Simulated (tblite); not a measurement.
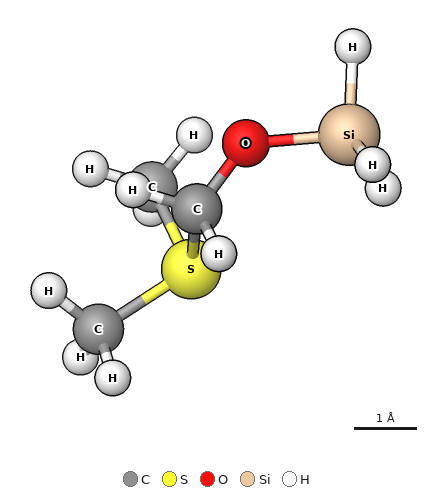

**Figure 1.** The input geometry (ball-and-stick view, seen at a tilt). Bond lengths as drawn: C–H 1.09 to 1.10 Å, C–O 1.34 Å, C–S 1.81 to 1.90 Å, H–Si 1.45 to 1.47 Å and O–Si 1.68 Å.

## C$_{3}$H$_{11}$OSSi (charge +1): nudged elastic band

System: C$_{3}$H$_{11}$OSSi, charge +1.
Method: GFN2-xTB climbing-image nudged elastic band, gas phase (tblite 0.8.0).

It belongs to a series of runs on one base structure; here: H on C replaced by OSiH3.

### Input
```
{"job": {"kind": "neb", "xc": "GFN2-xTB", "basis": "xTB", "atoms": [4, 3, 1, 2], "turn": 120}, "charge": 1, "multiplicity": 1}
C     -1.716096    -1.744181     0.659180
S     -0.514069    -0.758323    -0.270288
C     -1.471938     0.738736    -0.596162
C      0.551299    -0.081815     1.146070
O      1.234291     0.982575     0.710107
Si     2.709212     1.074681    -0.088786
H     -2.520668    -2.021895    -0.016692
H     -1.220217    -2.646224     1.007054
H     -2.110053    -1.182628     1.500945
H     -2.094262     0.987051     0.258328
H     -0.761241     1.539758    -0.788252
H     -2.084647     0.574628    -1.478043
H      1.172930    -0.928320     1.456186
H     -0.150062     0.199703     1.937940
H      3.695263     0.365265     0.716074
H      2.769766     2.519490    -0.143088
H      2.503494     0.393528    -1.371020
```

The first line tells a small driver script what to run in tblite; the rest is the geometry in Å.

Hardware: 1 CPU thread, shared host.

Launched with:
```bash
OMP_NUM_THREADS=1 python <driver script> task.json out
```

### What the program printed
```
image   E - E0 / eV
  0      -0.0000
  1       0.0083
  2       0.0317
  3       0.0482
  4       0.0425
  5       0.0171
  6      -0.0150
  7      -0.0355
  8      -0.0461
```

### Summary

| quantity | value |
| --- | --- |
| outcome | converged |
| forward barrier | 0.048 eV |
| wall time | 15 s |
| peak memory | 0.19 GiB |

Hardware: one thread of Intel Xeon at 2.5 GHz. The machine was shared with other jobs.
